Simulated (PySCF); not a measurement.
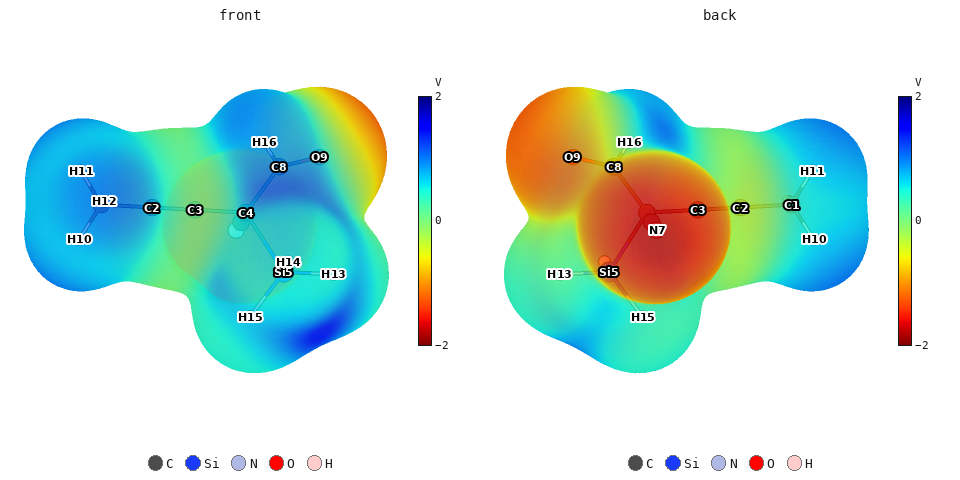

*C6H7NOSi. The molecular electrostatic potential painted on the density surface at 0.001 e/bohr³, seen from the front and from behind; the colour scale runs from red (negative) to blue (positive).*

Geometry: GFN2-xTB.

Method: PBE0/def2-SVPD, SCF density, gas phase (PySCF).

```json
{"atom": "C", "x (Å)": "3.1594", "y (Å)": "0.0488", "z (Å)": "-0.2336"}
{"atom": "C", "x (Å)": "1.7207", "y (Å)": "-0.0785", "z (Å)": "-0.2285"}
{"atom": "C", "x (Å)": "0.5260", "y (Å)": "-0.1850", "z (Å)": "-0.2147"}
{"atom": "C", "x (Å)": "-0.9133", "y (Å)": "-0.3249", "z (Å)": "-0.2272"}
{"atom": "Si", "x (Å)": "-1.7350", "y (Å)": "1.3326", "z (Å)": "0.4195"}
{"atom": "C", "x (Å)": "-1.3755", "y (Å)": "-0.4939", "z (Å)": "-1.5751"}
{"atom": "N", "x (Å)": "-1.7153", "y (Å)": "-0.6166", "z (Å)": "-2.6602"}
{"atom": "C", "x (Å)": "-1.4217", "y (Å)": "-1.3898", "z (Å)": "0.6873"}
{"atom": "O", "x (Å)": "-2.5468", "y (Å)": "-1.8080", "z (Å)": "0.7035"}
{"atom": "H", "x (Å)": "3.4571", "y (Å)": "0.8438", "z (Å)": "-0.9164"}
{"atom": "H", "x (Å)": "3.6150", "y (Å)": "-0.8852", "z (Å)": "-0.5607"}
{"atom": "H", "x (Å)": "3.5183", "y (Å)": "0.2866", "z (Å)": "0.7674"}
{"atom": "H", "x (Å)": "-3.1771", "y (Å)": "1.1575", "z (Å)": "0.3292"}
{"atom": "H", "x (Å)": "-1.2557", "y (Å)": "1.4917", "z (Å)": "1.7916"}
{"atom": "H", "x (Å)": "-1.2078", "y (Å)": "2.3737", "z (Å)": "-0.4575"}
{"atom": "H", "x (Å)": "-0.6558", "y (Å)": "-1.7440", "z (Å)": "1.4054"}
```

> Describe the electrostatic potential map.

The most negative region (about −1.7 V) lies over N7, the most positive (about +1.4 V) over Si5. N7 is a likely acceptor of a hydrogen bond.

> What dipole moment does the calculation give?

Its dipole moment is 5.79 D.

Time and hardware: the TDDFT PBE0/def2-SVPD run behind this (16 atoms in its input) took 1.9 min (wall time) on one thread of Arm Neoverse V1, with a peak memory of 0.91 GiB. The host was shared with other jobs.
